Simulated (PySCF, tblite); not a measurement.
# Si₄H₁₀Se: geometry, infrared bands and NMR shifts

Wanted: the infrared bands and NMR shifts of Si₄H₁₀Se (`[SiH3][Se][SiH]([SiH3])[SiH3]`), by calculation.

Programs: tblite 0.8.0 and PySCF 2.14.0, with density-fitted response routines of our own. Each step states its level of theory. These are calculated values for one molecule in the gas phase, unless marked as measured. Atoms count from 0, in the outputs and in this text.

## 1. The starting structure

15 atoms, charge 0, multiplicity 1; geometry from: force field or distance geometry start.

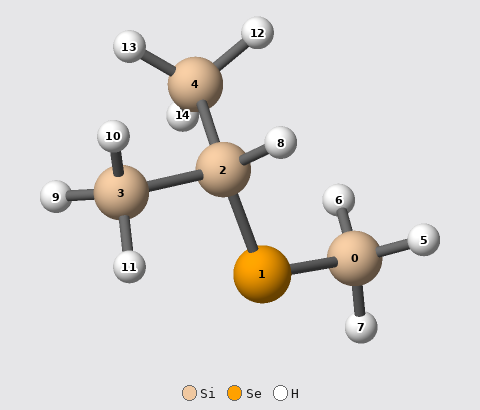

The starting geometry (silicon light orange, selenium orange, hydrogen white), atoms numbered.

## 2. Relaxing the molecule with GFN2-xTB

What the job is given:

```
{"job": {"kind": "relax", "xc": "GFN2-xTB", "basis": "xTB"}, "charge": 0, "multiplicity": 1}
Si     3.149300    -0.130200    -0.284400
Se     1.362200    -0.887600     0.897000
Si    -0.505300     0.340800     0.596500
Si    -2.220500    -0.736500     1.532000
Si    -1.023300     0.617200    -1.546000
H      3.700200     1.113200     0.236300
H      2.818500     0.111400    -1.705800
H      4.163000    -1.200000    -0.249500
H     -0.309700     1.651300     1.238900
H     -2.748300    -1.821700     0.687800
H     -3.252500     0.245100     1.830300
H     -1.699500    -1.403300     2.761800
H     -0.578200     1.975600    -1.935900
H     -2.489000     0.514700    -1.667600
H     -0.371400    -0.381900    -2.413300
```

Started as:

```sh
OMP_NUM_THREADS=1 python probes_run.py task.json out
```

One launch serves the whole session: the jobs run in the order shown.

Log:

```text
step      E/eV     max force
  0    -413.83306    1.804
  1    -413.94258    0.923
  2    -414.01143    0.607
  3    -414.04025    0.650
  4    -414.09231    0.465
  5    -414.12068    0.409
  6    -414.14479    0.498
  7    -414.16661    0.483
  8    -414.18962    0.330
  9    -414.20790    0.330
 10    -414.21909    0.220
 11    -414.22473    0.230
 12    -414.22808    0.159
 13    -414.23188    0.152
 14    -414.23615    0.144
 15    -414.23997    0.184
 16    -414.24283    0.166
 17    -414.24479    0.109
 18    -414.24602    0.086
 19    -414.24681    0.078
 20    -414.24743    0.063
 21    -414.24828    0.089
 22    -414.24987    0.137
 23    -414.25257    0.196
 24    -414.25600    0.232
 25    -414.25886    0.175
 26    -414.26054    0.104
 27    -414.26181    0.128
 28    -414.26391    0.216
 29    -414.26747    0.273
 30    -414.27183    0.259
 31    -414.27493    0.155
 32    -414.27678    0.116
 33    -414.27797    0.098
 34    -414.27903    0.119
 35    -414.28029    0.124
 36    -414.28146    0.118
 37    -414.28251    0.123
 38    -414.28347    0.118
 39    -414.28417    0.081
 40    -414.28449    0.040
 41    -414.28465    0.033
 42    -414.28484    0.044
 43    -414.28521    0.073
 44    -414.28587    0.101
 45    -414.28672    0.105
 46    -414.28740    0.072
 47    -414.28773    0.047
 48    -414.28791    0.042
 49    -414.28815    0.041
 50    -414.28847    0.042
 51    -414.28883    0.050
 52    -414.28914    0.046
 53    -414.28939    0.038
 54    -414.28959    0.034
 55    -414.28976    0.027
 56    -414.28991    0.028
 57    -414.29009    0.036
 58    -414.29037    0.048
 59    -414.29074    0.066
 60    -414.29108    0.056
 61    -414.29125    0.025
 62    -414.29131    0.022
 63    -414.29136    0.023
 64    -414.29145    0.030
 65    -414.29159    0.043
 66    -414.29177    0.040
 67    -414.29192    0.028
 68    -414.29201    0.025
 69    -414.29208    0.023
 70    -414.29220    0.031
 71    -414.29242    0.045
 72    -414.29283    0.063
 73    -414.29334    0.060
 74    -414.29372    0.045
 75    -414.29390    0.027
 76    -414.29399    0.025
 77    -414.29411    0.029
 78    -414.29440    0.040
 79    -414.29484    0.047
 80    -414.29527    0.055
 81    -414.29553    0.040
 82    -414.29568    0.025
 83    -414.29575    0.021
 84    -414.29581    0.023
 85    -414.29592    0.030
 86    -414.29610    0.034
 87    -414.29633    0.030
 88    -414.29650    0.018
 89    -414.29658    0.016
 90    -414.29661    0.013
 91    -414.29664    0.015
 92    -414.29669    0.019
 93    -414.29678    0.026
 94    -414.29686    0.025
 95    -414.29691    0.016
 96    -414.29693    0.012
 97    -414.29696    0.013
 98    -414.29699    0.017
 99    -414.29705    0.027
100    -414.29717    0.037
101    -414.29732    0.037
102    -414.29745    0.024
103    -414.29753    0.019
104    -414.29756    0.019
105    -414.29759    0.018
106    -414.29767    0.024
107    -414.29783    0.039
108    -414.29810    0.047
109    -414.29839    0.055
110    -414.29855    0.036
111    -414.29871    0.014
112    -414.29875    0.013
113    -414.29878    0.014
114    -414.29883    0.016
115    -414.29889    0.019
116    -414.29896    0.022
117    -414.29901    0.019
118    -414.29905    0.014
119    -414.29908    0.013
120    -414.29913    0.016
121    -414.29919    0.018
122    -414.29927    0.022
123    -414.29938    0.029
124    -414.29954    0.036
125    -414.29965    0.050
126    -414.29871    0.113
127    -414.29993    0.030
128    -414.30002    0.024
129    -414.30012    0.017
130    -414.30013    0.014
131    -414.30015    0.009
```

Along the way: (not every step is listed)

```tsv
step	energy from step 0 (eV)	largest force (eV/Å)
0	0.0000	1.8040
1	-0.1095	0.9230
2	-0.1784	0.6073
3	-0.2072	0.6500
4	-0.2593	0.4654
5	-0.2876	0.4089
6	-0.3117	0.4980
7	-0.3336	0.4832
8	-0.3566	0.3301
19	-0.4137	0.0776
30	-0.4388	0.2591
41	-0.4516	0.0334
52	-0.4561	0.0462
63	-0.4583	0.0226
74	-0.4607	0.0449
85	-0.4629	0.0299
96	-0.4639	0.0121
107	-0.4648	0.0385
118	-0.4660	0.0137
126	-0.4657	0.1134
127	-0.4669	0.0301
128	-0.4670	0.0237
129	-0.4671	0.0169
130	-0.4671	0.0136
131	-0.4671	0.0095
```

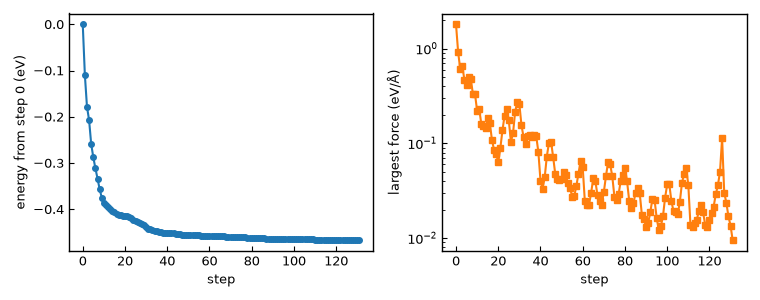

Energy and force, step by step.

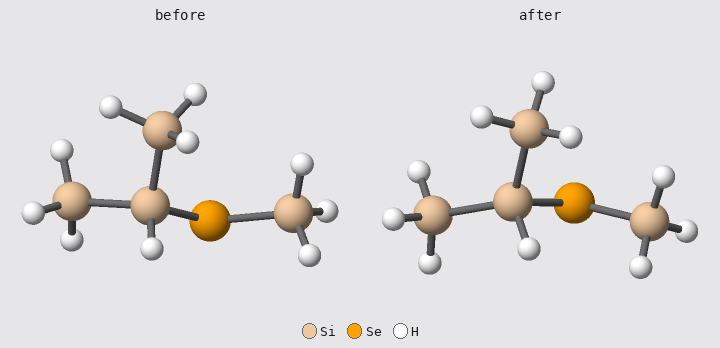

The geometry before (left) and after (right).

Close pairs (by a distance rule), those that changed most:

```tsv
bond	before (Å)	after (Å)	change (Å)
Si2–Si4	2.221	2.338	+0.117
Se1–Si2	2.255	2.363	+0.107
Si2–Si3	2.231	2.336	+0.105
Si3–H11	1.493	1.463	-0.030
Si0–H7	1.474	1.452	-0.022
Si0–H6	1.479	1.459	-0.020
Si0–Se1	2.272	2.258	-0.015
Si4–H12	1.482	1.467	-0.014
```

The final coordinates are the input of the step that follows.

## 3. Vibrational analysis with GFN2-xTB

What the job is given:

```
{"job": {"kind": "ir", "xc": "GFN2-xTB", "basis": "xTB"}, "charge": 0, "multiplicity": 1}
Si     3.035169    -0.053486    -0.199505
Se     1.295616    -1.350351     0.423774
Si    -0.525415     0.154819     0.397511
Si    -2.122443    -0.837657     1.783871
Si    -0.982616     0.724255    -1.823736
H      3.025850     1.138598     0.641578
H      2.850165     0.306369    -1.601579
H      4.207076    -0.883260     0.018478
H      0.090497     1.316806     1.070366
H     -2.639463    -2.080774     1.211105
H     -3.243713     0.100824     1.894787
H     -1.658946    -1.126327     3.141357
H     -0.112981     1.786856    -2.341402
H     -2.359057     1.219481    -1.895848
H     -0.864153    -0.408164    -2.742670
```

Log:

```text
mode    cm-1     km/mol
  1      14.4      1.92
  2      32.8      0.11
  3      34.4      0.06
  4      55.7      0.01
  5      66.3      1.72
  6      76.7      0.67
  7      97.8      3.19
  8     119.5      3.57
  9     269.1     56.56
 10     377.7     11.40
 11     384.1     34.57
 12     399.9     15.91
 13     419.2      3.66
 14     451.6     25.18
 15     462.6     12.45
 16     490.8     12.70
 17     526.5     29.87
 18     537.2     31.79
 19     571.9    408.43
 20     631.3    282.35
 21     746.5    338.23
 22     752.2   1123.73
 23     759.1    237.88
 24     779.0    109.41
 25     782.8    118.06
 26     789.9    208.50
 27     794.3    184.80
 28     804.2    107.10
 29     813.7    225.71
 30    2102.9    186.17
 31    2217.8    189.22
 32    2228.4    129.44
 33    2245.3    320.10
 34    2256.2    175.41
 35    2258.0    115.40
 36    2262.4    381.48
 37    2286.9    307.11
 38    2291.2    218.92
 39    2353.2    250.68
```

Which atoms move in the most intense modes:

```tsv
cm⁻¹	km/mol	atoms
572	408.4	H8 72 %, Si2 12 %
631	282.4	H8 93 %
746	338.2	H14 16 %, H13 13 %, H12 12 %, H7 11 %
752	1123.7	H7 26 %, H5 23 %, H6 15 %
2245	320.1	H13 83 %
2262	381.5	H14 56 %, H9 37 %
2287	307.1	H6 78 %, H5 16 %
2353	250.7	H7 96 %
```

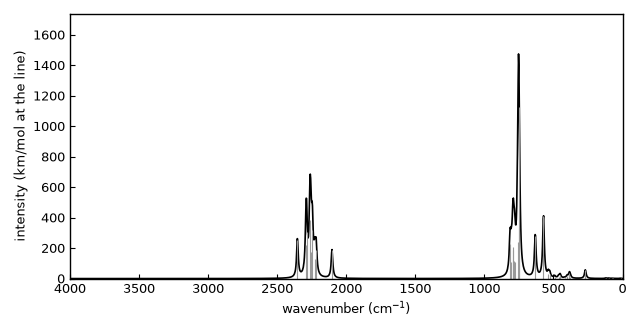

The infrared spectrum from these modes, unscaled. Lines are broadened to a width of 14 cm⁻¹ (Lorentzian).

## 4. Shielding tensors: PBE0/pcSseg-1

Settings changed since step 3:

```diff
@@ -1,2 +1,2 @@
-{"job": {"kind": "ir", "xc": "GFN2-xTB", "basis": "xTB"}, "charge": 0, "multiplicity": 1}
+{"job": {"kind": "nmr", "xc": "PBE0", "basis": "pcSseg-1"}, "charge": 0, "multiplicity": 1}
 Si     3.035169    -0.053486    -0.199505
```

With the program's defaults for keys left out, this is: GIAO PBE0/pcSseg-1 NMR shielding, non-relativistic, gas phase.

Log:

```text
coarse grid: 57704 points
cycle   1  E = -3564.4629945802  dE = -1.128e+00  |g| = 6.640e-01  |ddm| = 3.568e+00
cycle   2  E = -3564.4710395202  dE = -8.045e-03  |g| = 3.305e-01  |ddm| = 6.554e-01
cycle   3  E = -3564.4839803003  dE = -1.294e-02  |g| = 9.409e-02  |ddm| = 4.763e-01
cycle   4  E = -3564.4870265552  dE = -3.046e-03  |g| = 3.883e-02  |ddm| = 1.939e-01
cycle   5  E = -3564.4873274181  dE = -3.009e-04  |g| = 2.584e-03  |ddm| = 4.772e-02
cycle   6  E = -3564.4873286794  dE = -1.261e-06  |g| = 9.491e-04  |ddm| = 5.393e-03
final grid: 114504 points
cycle   7  E = -3564.4873460285  dE = -6.757e-08  |g| = 1.031e-03  |ddm| = 3.462e-03
cycle   8  E = -3564.4873460100  dE =  1.847e-08  |g| = 1.158e-03  |ddm| = 3.132e-03
cycle   9  E = -3564.4873463120  dE = -3.020e-07  |g| = 6.067e-05  |ddm| = 1.522e-03
cycle  10  E = -3564.4873463131  dE = -1.083e-09  |g| = 1.433e-05  |ddm| = 1.005e-04
cycle  11  E = -3564.4873463132  dE = -8.004e-11  |g| = 2.243e-06  |ddm| = 2.621e-05
converged SCF energy = -3564.4873463132

GIAO shielding tensors (ppm)
atom      isotropic    diamagn.    paramagn.     s11        s22        s33       span
  0 Si     407.928     880.233    -472.305    369.479    397.268    457.037     87.558
  1 Se    2416.110    3004.616    -588.506   2259.463   2379.003   2609.864    350.401
  2 Si     408.429     881.245    -472.817    362.392    396.309    466.584    104.192
  3 Si     454.680     879.711    -425.031    429.084    457.141    477.814     48.730
  4 Si     456.660     880.509    -423.849    420.498    469.640    479.841     59.343
  5 H       26.994      29.496      -2.502     22.747     24.859     33.377     10.630
  6 H       26.930      29.584      -2.655     22.053     25.369     33.367     11.315
  7 H       27.041      28.816      -1.775     22.508     24.378     34.239     11.732
  8 H       26.701      31.065      -4.364     22.833     25.349     31.920      9.087
  9 H       28.021      28.911      -0.890     24.522     26.147     33.395      8.873
 10 H       27.987      28.634      -0.647     24.034     25.669     34.257     10.224
 11 H       27.913      28.735      -0.822     23.990     26.163     33.585      9.596
 12 H       27.773      29.604      -1.830     24.030     26.147     33.143      9.113
 13 H       28.106      29.315      -1.209     24.064     25.908     34.348     10.284
 14 H       28.048      29.524      -1.476     24.466     26.642     33.036      8.570
```

It took 34 s on 1 thread of Arm Neoverse V1, shared host; peak memory 0.78 GiB.

The references, computed at this level on geometries of the same kind, shield at (ppm): 1H TMS 31.72, 29Si TMS 349.2, 77Se Me2Se 1758. Their shielding less the atom's gives the shift. The references are single molecules in the gas phase. Atoms listed in one row are averaged.

```tsv
atoms	environment	σ (ppm)	δ (ppm)
H8	hydrogen on a silicon bonded to Se, 2 Si	26.70	5.02
H5, H6, H7	hydrogen on a silicon bonded to Se	26.99	4.73
H9, H10, H11, H12, H13, H14	hydrogen on a silicon bonded to Si	27.97	3.74
Si0	silicon bonded to Se, 3 H	407.9	-58.8
Si2	silicon bonded to Se, 2 Si, H	408.4	-59.3
Si3, Si4	silicon bonded to Si, 3 H	455.7	-106.5
Se1	selenium bonded to 2 Si	2416	-658
```

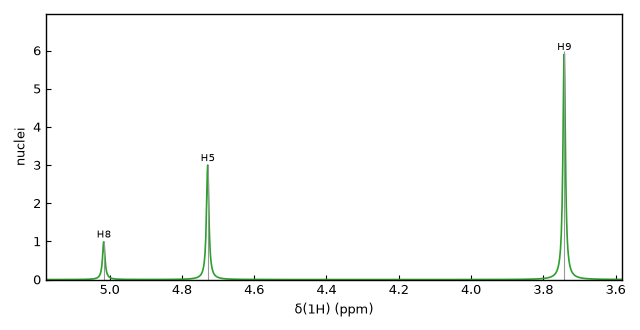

1H lines at the computed shifts, without couplings. Lines are broadened to a width of 0.01 ppm (Lorentzian).

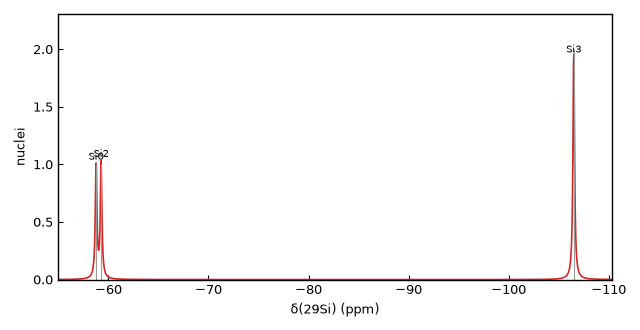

29Si lines at the computed shifts, without couplings. Lines are broadened to a width of 0.19 ppm (Lorentzian).

Charges from the same density, by scheme (e):

```tsv
atoms	Mulliken	IAO	Hirshfeld	ESP fit
Si0	0.52	0.50	0.27	0.25
Se1	-0.60	-0.35	-0.16	-0.32
Si2	0.04	0.18	0.15	0.09
Si3, Si4	0.26	0.32	0.22	0.28
```

IAO charges:

Si0 0.50; Se1 -0.35; Si2 0.18; Si3 0.33; Si4 0.31; H5 -0.11; H6 -0.12; H7 -0.10; H8 -0.08; H9 -0.09; H10 -0.10; H11 -0.08; H12 -0.09; H13 -0.10; H14 -0.09

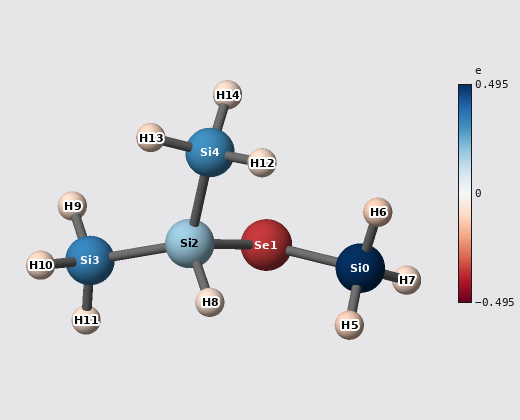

IAO charges, as colours on the atoms.

Mayer bond orders: Si0–Se1 0.94, Se1–Si2 0.90, Si2–Si3 0.90, Si2–Si4 0.85.

## 5. Results

| quantity | value |
| --- | --- |
| strongest single infrared mode (GFN2-xTB) | 752 cm⁻¹, 1124 km/mol |
| zero-point energy (GFN2-xTB) | 50.8 kcal/mol |
| 1H shifts against TMS (PBE0/pcSseg-1, means over atoms taken as alike) | 5.02, 4.73, 3.74 ppm |
| 29Si shifts against TMS (PBE0/pcSseg-1, means over atoms taken as alike) | -58.8, -59.3, -106.5 ppm |
| 77Se shifts against Me2Se (PBE0/pcSseg-1) | -658 ppm |

**Reading.** Over 131 steps the energy fell by 0.467 eV; of the close pairs, Si2–Si4 changed most, 2.221 to 2.338 Å. All 39 modes are real, so the xTB geometry is a minimum. The strongest single mode, at 752 cm⁻¹, is spread over many atoms; the largest shares are those of H7, H5. GFN2-xTB is a fitted tight-binding method: band positions and strengths are rough. Its intensities can rank the bands wrongly. At PBE0/pcSseg-1: The widest tensor belongs to Se1: span 350 ppm, with a paramagnetic part of -589 ppm. Spin-orbit coupling is left out, which matters for shieldings and couplings at and beside the heavy atoms.
